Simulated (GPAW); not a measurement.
BH₂S₂: convergence calculation

BH₂S₂, multiplicity 2, computed with vdW-DF/plane waves, UKS, scalar-relativistic datasets (GPAW 26.7.0).

The geometry comes from this level: GFN2-xTB.

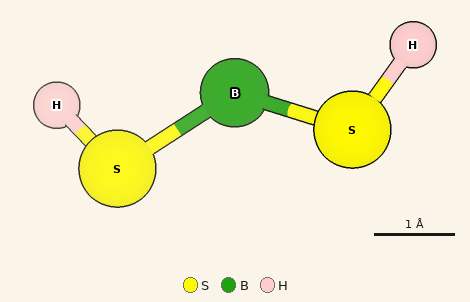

**Figure 1.** The input geometry (ball-and-stick view, seen at a tilt).

Input (calc.py):
```python
import numpy as np
from ase.io import read
from ase.units import Debye
from gpaw import GPAW, PW

atoms = read('mol.sdf')
atoms.set_initial_magnetic_moments([0.333333, 0.333333, 0.333333, 0.0, 0.0])
atoms.center(vacuum=5.0)

energies, dipoles, levels = [], [], []
for ecut in [300, 400, 500]:
    calc = GPAW(mode=PW(ecut),
                xc={'name': 'vdW-DF', 'backend': 'libvdwxc'},
                occupations={'name': 'fermi-dirac', 'width': 0.0, 'fixmagmom': True},
                maxiter=150,
                symmetry='off',
                txt=None)
    atoms.calc = calc
    energies.append(atoms.get_potential_energy())
    dipoles.append(np.linalg.norm(atoms.get_dipole_moment()) / Debye)
    levels.append(calc.get_homo_lumo())
    print(f'ecut = {ecut}: E = {energies[-1]:.4f} eV, dipole = {dipoles[-1]:.3f} D, HOMO = {levels[-1][0]:.3f} eV, {calc.get_number_of_iterations()} iterations')
    settled = len(levels) > 1 and abs(levels[-1][0] - levels[-2][0]) < 0.05
    if settled:
        print(f'HOMO settled to 0.05 eV at ecut = {ecut}')
        break
else:
    print('Not settled within the values tried')
```

File mol.sdf:
```

     RDKit          3D

  5  4  0  0  0  0  0  0  0  0999 V2000
   -1.4231    0.1000   -0.8635 S   0  0  0  0  0  0  0  0  0  0  0  0
   -0.0330   -0.0980    0.1903 B   0  0  0  0  0  2  0  0  0  0  0  0
    1.5925    0.4750   -0.1427 S   0  0  0  0  0  0  0  0  0  0  0  0
   -2.3641   -0.5089   -0.1331 H   0  0  0  0  0  0  0  0  0  0  0  0
    2.2277    0.0318    0.9490 H   0  0  0  0  0  0  0  0  0  0  0  0
  2  1  1  0
  3  2  1  0
  4  1  1  0
  5  3  1  0
M  RAD  1   2   2
M  END
$$$$
```

Run as:
```bash
python3 -u calc.py | tee calc.out
```

What the program printed:
```
ecut = 300: E = -55.3291 eV, dipole = 0.832 D, HOMO = -4.708 eV, 11 iterations
ecut = 400: E = -55.6251 eV, dipole = 0.822 D, HOMO = -4.719 eV, 12 iterations
HOMO settled to 0.05 eV at ecut = 400
```

Summary:

| quantity | value |
| --- | --- |
| outcome | converged |
| hardware | 1 thread of Arm Neoverse V1, 24 GiB of memory available, shared host |
| wall time | 78 s |
| peak memory | 1.6 GiB |
